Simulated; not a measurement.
## Geometry relaxation, with input and output: GeSiNH7 (charge +1)

The run: geometry relaxation of GeSiNH7, charge +1, multiplicity 2. Method and program: PBE0/def2-SVP, UKS.

The geometry comes from this level: PBE0-D4/def2-TZVP. Figures and captions count atoms from 1; the log counts them from 0 in places.

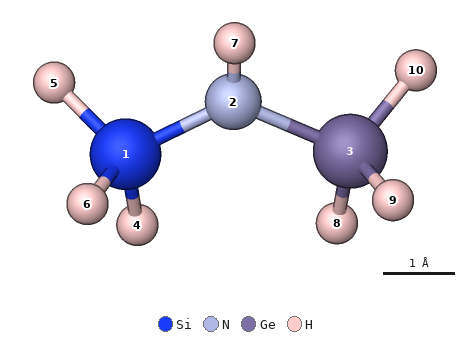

*The starting structure (ball-and-stick view, seen at a tilt; atoms are numbered from 1 in the order of the input). Sticks mark near contacts.*

Bond lengths as drawn: Ge–H 1.53 to 1.54 Å, Ge–N 1.84 Å, H–N 1.01 Å, H–Si 1.49 Å and N–Si 1.72 Å.

## Key numbers

| quantity | value |
| --- | --- |
| outcome | converged |
| total energy | −2424.295438 hartree |
| basis functions | 99 |
| largest force | 0.009 eV/Å |
| ⟨S²⟩ | 0.756 |
| SCF solution under orbital rotations | stable |
| hardware | 1 thread of Intel Xeon @ 2.50GHz (Skylake/Cascade Lake), 32 GiB of memory available, shared host |
| wall time | 1.7 min |
| peak memory | 0.32 GiB |

## Input
```yaml
crystal:
  periodic: [false, false, false]
  atoms:
    - {symbol: Si, position_ang: [-1.146800, 0.522200, -0.945600]}
    - {symbol: "N", position_ang: [0.461400, 0.319100, -0.375700]}
    - {symbol: Ge, position_ang: [1.020100, -0.675800, 1.066200]}
    - {symbol: H, position_ang: [-1.923700, -0.668500, -0.512900]}
    - {symbol: H, position_ang: [-1.160200, 0.627200, -2.430500]}
    - {symbol: H, position_ang: [-1.835500, 1.735800, -0.416100]}
    - {symbol: H, position_ang: [1.159100, 0.952900, -0.736500]}
    - {symbol: H, position_ang: [-0.018900, -1.787400, 1.262400]}
    - {symbol: H, position_ang: [1.119900, 0.180400, 2.345600]}
    - {symbol: H, position_ang: [2.407800, -1.257200, 0.745900]}
basis:
  gaussian: {orbitals: def2-SVP}
total_charge: 1
magnetization: {spin_polarized: true, initial_magnetization: 1}
hamiltonian: {xc: {name: PBE0}}
relax: {}
```

Launched with:
```bash
dft run input.yaml --threads 1 --pin off --max-ram 3480MiB --events-out events.jsonl --progress --plain --runs-dir runs
```

## Output
```
The last accepted step is kept in runs//last_step.txt (removed where the run ends without a failure and the disk answers)
Functional definition: PBE0
  name "PBE0"
  parameter a = 0.25
  parameter kappa = 0.804
  parameter beta = 0.06672455060314922
  exchange = (1 - a)*pbe_x(kappa = kappa, mu = beta*pi^2/3) + a*exact_x
  correlation = pbe_c(beta = beta)
1059 factors; integrals over basis functions are off by at most 6.1e-4 eV
mean field evaluation 1: about -65954.9881 eV, gradient 5.2e1 eV
mean field evaluation 2: about -65915.4591 eV, gradient 9.3e1 eV
mean field evaluation 4: about -65967.7476 eV, gradient 5.7e0 eV
mean field evaluation 8: about -65967.9743 eV, gradient 2.1e-1 eV
mean field evaluation 16: about -65967.9821 eV, gradient 2.2e-4 eV
mean field -65967.98210331 eV, -2424.2786275922 hartree, gradient 4.7e-5 eV, S^2 0.758901; 0 other end points of the search recorded, 0 dependent functions left out
the calculation of the forces begins
reference -65967.98213077 eV, -2424.2786286013 hartree; 30, 29 occupied and 69, 70 virtual orbitals, 1059 factors
relax step   1: F+E_penalty+E_count = -65967.98210331 eV  Δ(F+E_penalty+E_count) = +0.000e0 eV  max|allowed force component| = 2.757e0 eV/Å  Δτ_max = 0.0000 Å  (31 SCF iters, accepted)
these checks for a lower state are left out or cut short: starts, cluster_reference, orbital_swaps, neighbouring_geometries, increment
1059 factors; integrals over basis functions are off by at most 6.8e-4 eV
mean field -65968.31031947 eV, -2424.2906893138 hartree, gradient 2.6e-5 eV, S^2 0.757185; 0 other end points of the search recorded, 0 dependent functions left out
[... from here on the field's lines of each further geometry are left out, up to the last ...]
relax step   2: F+E_penalty+E_count = -65968.31031947 eV  Δ(F+E_penalty+E_count) = -3.282e-1 eV  max|allowed force component| = 1.381e0 eV/Å  Δτ_max = 0.1592 Å  (32 SCF iters, accepted)
relax step   3: F+E_penalty+E_count = -65968.40649543 eV  Δ(F+E_penalty+E_count) = -9.618e-2 eV  max|allowed force component| = 8.466e-1 eV/Å  Δτ_max = 0.1182 Å  (32 SCF iters, accepted)
relax step   4: F+E_penalty+E_count = -65968.39292583 eV  Δ(F+E_penalty+E_count) = +1.357e-2 eV  max|allowed force component| = 1.017e0 eV/Å  Δτ_max = 0.1942 Å  (33 SCF iters, rejected (line search))
relax step   5: F+E_penalty+E_count = -65968.43618199 eV  Δ(F+E_penalty+E_count) = -2.969e-2 eV  max|allowed force component| = 5.562e-2 eV/Å  Δτ_max = 0.0715 Å  (29 SCF iters, accepted)
relax step   6: F+E_penalty+E_count = -65968.43479898 eV  Δ(F+E_penalty+E_count) = +1.383e-3 eV  max|allowed force component| = 1.720e-1 eV/Å  Δτ_max = 0.0461 Å  (30 SCF iters, rejected (line search))
relax step   7: F+E_penalty+E_count = -65968.43699921 eV  Δ(F+E_penalty+E_count) = -8.172e-4 eV  max|allowed force component| = 1.739e-2 eV/Å  Δτ_max = 0.0230 Å  (28 SCF iters, accepted)
relax step   8: F+E_penalty+E_count = -65968.43789497 eV  Δ(F+E_penalty+E_count) = -8.958e-4 eV  max|allowed force component| = 2.349e-2 eV/Å  Δτ_max = 0.0488 Å  (30 SCF iters, accepted)
relax step   9: F+E_penalty+E_count = -65968.43855167 eV  Δ(F+E_penalty+E_count) = -6.567e-4 eV  max|allowed force component| = 4.523e-2 eV/Å  Δτ_max = 0.0731 Å  (29 SCF iters, accepted)
relax step  10: F+E_penalty+E_count = -65968.43889908 eV  Δ(F+E_penalty+E_count) = -3.474e-4 eV  max|allowed force component| = 4.460e-2 eV/Å  Δτ_max = 0.0480 Å  (29 SCF iters, accepted)
relax step  11: F+E_penalty+E_count = -65968.43915782 eV  Δ(F+E_penalty+E_count) = -2.587e-4 eV  max|allowed force component| = 4.131e-2 eV/Å  Δτ_max = 0.0440 Å  (28 SCF iters, accepted)
relax step  12: F+E_penalty+E_count = -65968.43931515 eV  Δ(F+E_penalty+E_count) = -1.573e-4 eV  max|allowed force component| = 3.866e-2 eV/Å  Δτ_max = 0.0183 Å  (28 SCF iters, accepted)
relax step  13: F+E_penalty+E_count = -65968.43948036 eV  Δ(F+E_penalty+E_count) = -1.652e-4 eV  max|allowed force component| = 1.746e-2 eV/Å  Δτ_max = 0.0100 Å  (26 SCF iters, accepted)
the calculation of the forces begins
reference -65968.43954940 eV, -2424.2954384262 hartree; 30, 29 occupied and 69, 70 virtual orbitals, 1059 factors
relax step  14: F+E_penalty+E_count = -65968.43952130 eV  Δ(F+E_penalty+E_count) = -4.094e-5 eV  max|allowed force component| = 8.638e-3 eV/Å  Δτ_max = 0.0039 Å  (26 SCF iters, accepted)
1059 factors; integrals over basis functions are off by at most 6.0e-4 eV
mean field evaluation 96: about -65968.4395 eV, gradient 2.1e-5 eV
```

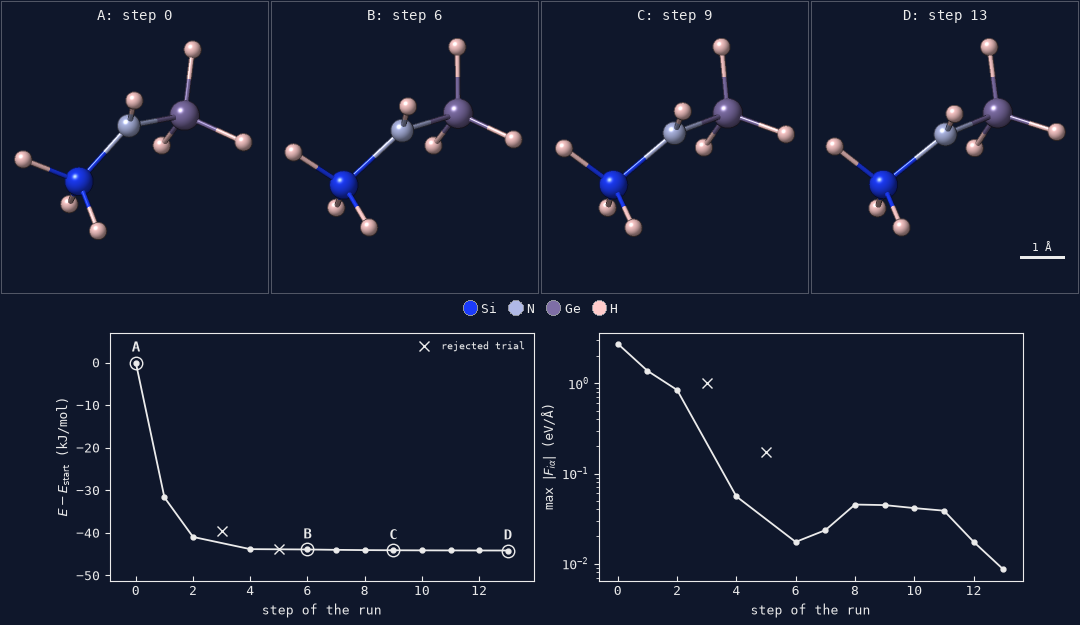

*Frames of the relaxation (ball-and-stick view, seen at a tilt) above the curves, on which the letters mark them (the first geometry is step 0 here and step 1 in the log).*

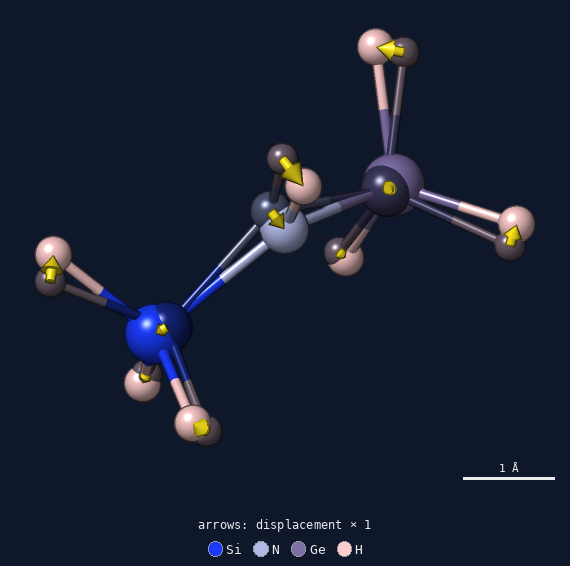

*Start (faint) and end (solid) with the displacements as yellow arrows, at true length (ball-and-stick view, seen at a tilt). The two geometries are laid on each other by the best rigid fit.*

The largest move after the best rigid fit is that of H7, 0.40 Å. Largest moves by element: H 0.40 Å, N 0.25 Å, Ge 0.15 Å, Si 0.15 Å. Among the contacts that change: Si1–N2 1.718 → 1.832 Å, N2–Ge3 1.839 → 1.948 Å, N2–H7 1.009 → 1.031 Å, Ge3–H8 1.534 → 1.523 Å. Among the angles that change: N2–Si1–H6 114.2° → 102.8°, N2–Ge3–H9 111.7° → 101.4°, H4–Si1–H6 107.9° → 115.3°. The energy falls by 44.1 kJ/mol in 13 geometry steps. The largest force component goes from 2.8 to 0.0086 eV/Å. The line search rejected the trial steps at points 3, 5 (counted from 0) and went back. (Atoms are counted from 1 in the order of the input.)

```
mean field -65968.43952130 eV, -2424.2954373935 hartree, gradient 2.1e-5 eV, S^2 0.756079; 1 other end points of the search recorded, 0 dependent functions left out
the calculation of the forces begins
reference -65968.43954940 eV, -2424.2954384262 hartree; 30, 29 occupied and 69, 70 virtual orbitals, 1059 factors
Total energy: -65968.43954940 eV, -2424.2954384262 hartree
Atom 0 at    -1.270010     0.487475    -1.023352 Å, force    -0.008638    -0.003613    -0.001522 eV/Å
Atom 1 at     0.354410     0.435287    -0.178878 Å, force     0.005929     0.001740     0.001884 eV/Å
Atom 2 at     1.078940    -0.791855     1.149065 Å, force    -0.000972    -0.002166     0.000673 eV/Å
Atom 3 at    -2.026208    -0.677158    -0.514615 Å, force     0.000344     0.000521    -0.000280 eV/Å
Atom 4 at    -0.901471     0.429591    -2.464528 Å, force     0.001561     0.000337    -0.001009 eV/Å
Atom 5 at    -1.806623     1.817872    -0.623462 Å, force     0.000339     0.001910     0.000054 eV/Å
Atom 6 at     1.002360     1.190323    -0.447837 Å, force     0.000702     0.000479     0.000475 eV/Å
Atom 7 at    -0.045853    -1.798266     1.350247 Å, force     0.000799     0.000062     0.000615 eV/Å
Atom 8 at     1.362108     0.157575     2.315695 Å, force     0.000290     0.000145    -0.000653 eV/Å
Atom 9 at     2.335547    -1.302144     0.440465 Å, force    -0.000354     0.000585    -0.000238 eV/Å
Dipole moment:    -0.119305     0.353658    -0.336357 e Å
```

## Trajectory as extended XYZ (Å, eV, eV/Å), 14 frames, from step=1 to step=14
```
10
Properties=species:S:1:pos:R:3:forces:R:3 step=1 energy=-65967.98210
Si   -1.1468    0.5222   -0.9456   -2.7568  -0.6122  -1.2584
N     0.4614    0.3191   -0.3757    0.7257   0.7043   0.4098
Ge    1.0201   -0.6758    1.0662    0.6534  -1.9327   1.5471
H    -1.9237   -0.6685   -0.5129    0.1766   0.0071   0.1409
H    -1.1602    0.6272   -2.4305    0.3349   0.1173  -0.0626
H    -1.8355    1.7358   -0.4161    0.3743   0.3541   0.2935
H     1.1591    0.9529   -0.7365    0.6747   0.4995  -0.4719
H    -0.0189   -1.7874    1.2624   -0.0562   0.2217  -0.1511
H     1.1199    0.1804    2.3456   -0.0831   0.3869  -0.2507
H     2.4078   -1.2572    0.7459   -0.0434   0.2539  -0.1965
10
Properties=species:S:1:pos:R:3:forces:R:3 step=2 energy=-65968.31032
Si   -1.2019    0.4760   -0.9609   -1.3810   0.3826  -0.5510
N     0.4104    0.4038   -0.2509    1.0280   0.1011  -0.6590
Ge    1.0265   -0.7609    1.1009    0.4603  -0.2813   0.9595
H    -1.9303   -0.7180   -0.4597    0.0759   0.0563  -0.0790
H    -1.0531    0.6171   -2.4474    0.1035  -0.1255   0.2415
H    -1.7751    1.7590   -0.4135    0.1177  -0.1177   0.0138
H     1.1519    0.9487   -0.7271   -0.2353   0.0476   0.2577
H    -0.0883   -1.8022    1.2367    0.1408   0.0819  -0.0283
H     1.1161    0.2501    2.2776   -0.0203  -0.2103  -0.1357
H     2.4271   -1.2248    0.6471   -0.2897   0.0652  -0.0196
10
Properties=species:S:1:pos:R:3:forces:R:3 step=3 energy=-65968.40650
Si   -1.2533    0.4867   -0.9960   -0.3469   0.1851  -0.2264
N     0.4199    0.3339   -0.3142    0.8332   0.8466  -0.1212
Ge    1.0568   -0.7825    1.1427    0.1553   0.0668   0.1605
H    -1.9819   -0.7058   -0.5007    0.0090   0.0498  -0.0602
H    -1.0594    0.5928   -2.4755   -0.0262  -0.0486   0.1778
H    -1.7398    1.7879   -0.4068    0.1377  -0.2230  -0.0679
H     1.1222    1.0432   -0.6627   -0.6708  -0.7304   0.2941
H    -0.0534   -1.8184    1.2844    0.0683  -0.0116  -0.0092
H     1.1392    0.2518    2.2901   -0.0245  -0.1247  -0.1791
H     2.4328   -1.2409    0.6415   -0.1350  -0.0101   0.0317
10
Properties=species:S:1:pos:R:3:forces:R:3 step=4 energy=-65968.39293 accepted=F
Si   -1.2831    0.4893   -1.0086    0.2105  -0.1143  -0.0269
N     0.3972    0.3578   -0.2550   -1.0174  -0.7801   0.1621
Ge    1.0768   -0.7809    1.1621    0.0606  -0.1432  -0.0718
H    -2.1391   -0.6566   -0.6036    0.2376   0.0493   0.0832
H    -0.9700    0.5617   -2.4526   -0.0273   0.0155  -0.1416
H    -1.6867    1.7907   -0.4390   -0.1574   0.2500   0.0718
H     1.0534    1.0368   -0.6220    0.5463   0.4980  -0.2110
H     0.0492   -1.8883    1.3814   -0.0455   0.1226  -0.1041
H     1.1755    0.2529    2.2690    0.0546   0.1460   0.2401
H     2.4099   -1.2147    0.5712    0.1380  -0.0438  -0.0018
10
Properties=species:S:1:pos:R:3:forces:R:3 step=5 energy=-65968.43618
Si   -1.2737    0.4980   -1.0121   -0.0108  -0.0016  -0.0006
N     0.3963    0.3524   -0.2728    0.0213   0.0201  -0.0556
Ge    1.0744   -0.7805    1.1591    0.0118   0.0029   0.0102
H    -2.0344   -0.6823   -0.5432    0.0217   0.0156  -0.0034
H    -1.0261    0.5749   -2.4765   -0.0018  -0.0018   0.0305
H    -1.7295    1.7961   -0.4325   -0.0092  -0.0052  -0.0175
H     1.0848    1.0267   -0.6419   -0.0227  -0.0376   0.0392
H    -0.0059   -1.8431    1.3149   -0.0008   0.0108  -0.0030
H     1.1709    0.2453    2.2942    0.0042  -0.0106   0.0070
H     2.4264   -1.2388    0.6135   -0.0137   0.0074  -0.0067
10
Properties=species:S:1:pos:R:3:forces:R:3 step=6 energy=-65968.43480 accepted=F
Si   -1.2770    0.5004   -1.0134    0.0240  -0.0397  -0.0136
N     0.3883    0.3636   -0.2701    0.1229   0.0083   0.1720
Ge    1.0728   -0.7772    1.1568   -0.0638  -0.0533  -0.0213
H    -2.0110   -0.6867   -0.5276   -0.0410  -0.0089  -0.0074
H    -1.0100    0.5558   -2.4713   -0.0152  -0.0058  -0.0584
H    -1.7586    1.8000   -0.4679   -0.0066   0.0329   0.0219
H     1.0902    1.0381   -0.6060   -0.0410   0.0541  -0.0804
H    -0.0205   -1.8262    1.3141    0.0119  -0.0046   0.0094
H     1.2013    0.2261    2.3076    0.0000   0.0199  -0.0176
H     2.4077   -1.2452    0.5807    0.0089  -0.0028  -0.0046
10
Properties=species:S:1:pos:R:3:forces:R:3 step=7 energy=-65968.43700
Si   -1.2736    0.4974   -1.0128   -0.0041   0.0031  -0.0026
N     0.3934    0.3602   -0.2656    0.0091   0.0072  -0.0174
Ge    1.0745   -0.7814    1.1586    0.0036   0.0000   0.0034
H    -2.0300   -0.6823   -0.5383    0.0092   0.0044   0.0005
H    -1.0167    0.5614   -2.4755    0.0006  -0.0034   0.0122
H    -1.7406    1.7993   -0.4524   -0.0038  -0.0029  -0.0082
H     1.0809    1.0401   -0.6238   -0.0105  -0.0116   0.0154
H    -0.0111   -1.8379    1.3168   -0.0008   0.0060  -0.0019
H     1.1883    0.2356    2.2996    0.0039  -0.0055   0.0025
H     2.4181   -1.2440    0.5962   -0.0072   0.0028  -0.0039
10
Properties=species:S:1:pos:R:3:forces:R:3 step=8 energy=-65968.43789
Si   -1.2736    0.4958   -1.0149    0.0092   0.0136   0.0025
N     0.3867    0.3777   -0.2496    0.0096  -0.0047   0.0235
Ge    1.0744   -0.7832    1.1568   -0.0024   0.0039  -0.0032
H    -2.0219   -0.6828   -0.5283   -0.0095  -0.0063   0.0016
H    -0.9956    0.5320   -2.4744   -0.0002  -0.0028  -0.0036
H    -1.7601    1.8049   -0.4897    0.0034  -0.0094  -0.0053
H     1.0703    1.0708   -0.5874   -0.0059   0.0123  -0.0079
H    -0.0224   -1.8270    1.3193    0.0004  -0.0002   0.0022
H     1.2246    0.2171    2.3084    0.0008  -0.0063  -0.0105
H     2.4009   -1.2566    0.5625   -0.0054   0.0000   0.0005
10
Properties=species:S:1:pos:R:3:forces:R:3 step=9 energy=-65968.43855
Si   -1.2727    0.4926   -1.0181    0.0182   0.0357  -0.0007
N     0.3777    0.4010   -0.2260    0.0021  -0.0042   0.0452
Ge    1.0756   -0.7868    1.1540    0.0064   0.0131  -0.0047
H    -2.0177   -0.6821   -0.5187   -0.0145  -0.0123   0.0037
H    -0.9654    0.4921   -2.4731    0.0016  -0.0037  -0.0012
H    -1.7836    1.8113   -0.5417    0.0169  -0.0268  -0.0044
H     1.0512    1.1175   -0.5344   -0.0146   0.0109  -0.0181
H    -0.0352   -1.8139    1.3277    0.0037  -0.0022   0.0004
H     1.2755    0.1926    2.3168   -0.0022  -0.0142  -0.0310
H     2.3779   -1.2756    0.5164   -0.0176   0.0035   0.0106
10
Properties=species:S:1:pos:R:3:forces:R:3 step=10 energy=-65968.43890
Si   -1.2720    0.4904   -1.0198    0.0159   0.0446   0.0004
N     0.3691    0.4174   -0.2073    0.0312   0.0006   0.0274
Ge    1.0759   -0.7894    1.1518    0.0113   0.0270  -0.0038
H    -2.0159   -0.6819   -0.5124   -0.0161  -0.0071  -0.0007
H    -0.9409    0.4650   -2.4706   -0.0032  -0.0019   0.0093
H    -1.7958    1.8149   -0.5745    0.0164  -0.0371  -0.0102
H     1.0356    1.1476   -0.5005   -0.0327  -0.0063  -0.0065
H    -0.0434   -1.8063    1.3322    0.0079  -0.0006   0.0041
H     1.3093    0.1784    2.3183   -0.0056  -0.0259  -0.0348
H     2.3613   -1.2874    0.4855   -0.0250   0.0066   0.0147
10
Properties=species:S:1:pos:R:3:forces:R:3 step=11 energy=-65968.43916
Si   -1.2707    0.4884   -1.0220    0.0041   0.0300  -0.0153
N     0.3635    0.4280   -0.1945    0.0252   0.0280   0.0203
Ge    1.0770   -0.7906    1.1499    0.0270   0.0150   0.0021
H    -2.0210   -0.6797   -0.5125   -0.0003   0.0009  -0.0008
H    -0.9221    0.4444   -2.4696   -0.0042   0.0014   0.0237
H    -1.8026    1.8169   -0.6007    0.0173  -0.0323  -0.0096
H     1.0183    1.1760   -0.4716   -0.0390  -0.0413   0.0067
H    -0.0451   -1.8022    1.3421    0.0021   0.0060  -0.0037
H     1.3379    0.1659    2.3193   -0.0073  -0.0191  -0.0360
H     2.3480   -1.2982    0.4624   -0.0248   0.0115   0.0127
10
Properties=species:S:1:pos:R:3:forces:R:3 step=12 energy=-65968.43931
Si   -1.2698    0.4871   -1.0221   -0.0044   0.0232  -0.0017
N     0.3573    0.4356   -0.1800    0.0156  -0.0008  -0.0387
Ge    1.0790   -0.7926    1.1497    0.0074   0.0246   0.0050
H    -2.0264   -0.6781   -0.5141    0.0097   0.0038   0.0006
H    -0.9079    0.4339   -2.4661    0.0026  -0.0003   0.0210
H    -1.8055    1.8172   -0.6160    0.0055  -0.0148  -0.0061
H     1.0093    1.1851   -0.4585   -0.0280  -0.0267   0.0217
H    -0.0463   -1.7997    1.3463    0.0050   0.0016  -0.0002
H     1.3528    0.1609    2.3168    0.0018  -0.0173  -0.0098
H     2.3407   -1.3008    0.4469   -0.0151   0.0067   0.0082
10
Properties=species:S:1:pos:R:3:forces:R:3 step=13 energy=-65968.43948
Si   -1.2707    0.4870   -1.0232    0.0111   0.0041   0.0015
N     0.3558    0.4346   -0.1800    0.0019   0.0120  -0.0124
Ge    1.0788   -0.7923    1.1498    0.0031   0.0107  -0.0076
H    -2.0259   -0.6783   -0.5139    0.0014   0.0044  -0.0027
H    -0.9032    0.4309   -2.4653   -0.0037   0.0002   0.0103
H    -1.8051    1.8178   -0.6198   -0.0002  -0.0071  -0.0041
H     1.0038    1.1894   -0.4514   -0.0106  -0.0175   0.0097
H    -0.0471   -1.7982    1.3477    0.0044   0.0000   0.0038
H     1.3595    0.1592    2.3158   -0.0016  -0.0070  -0.0025
H     2.3373   -1.3016    0.4431   -0.0058   0.0002   0.0040
10
Properties=species:S:1:pos:R:3:forces:R:3 step=14 energy=-65968.43952
Si   -1.2700    0.4875   -1.0234   -0.0086  -0.0036  -0.0015
N     0.3544    0.4353   -0.1789    0.0059   0.0017   0.0019
Ge    1.0789   -0.7919    1.1491   -0.0010  -0.0022   0.0007
H    -2.0262   -0.6772   -0.5146    0.0003   0.0005  -0.0003
H    -0.9015    0.4296   -2.4645    0.0016   0.0003  -0.0010
H    -1.8066    1.8179   -0.6235    0.0003   0.0019   0.0001
H     1.0024    1.1903   -0.4478    0.0007   0.0005   0.0005
H    -0.0459   -1.7983    1.3502    0.0008   0.0001   0.0006
H     1.3621    0.1576    2.3157    0.0003   0.0001  -0.0007
H     2.3355   -1.3021    0.4405   -0.0004   0.0006  -0.0002
```

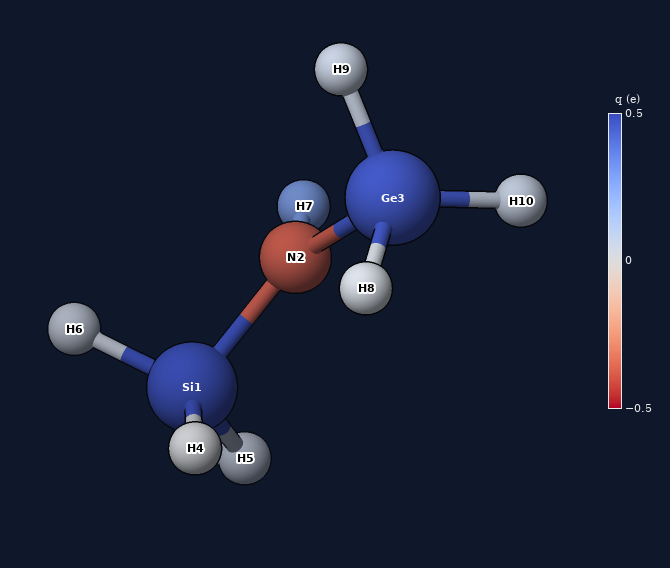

*Mulliken charges, as the colour of each atom (ball-and-stick view, seen at a tilt; atoms are numbered from 1 in the order of the input).*

By element: Si +0.48, N −0.36, Ge +0.46 and H 0.00 to +0.24 e.
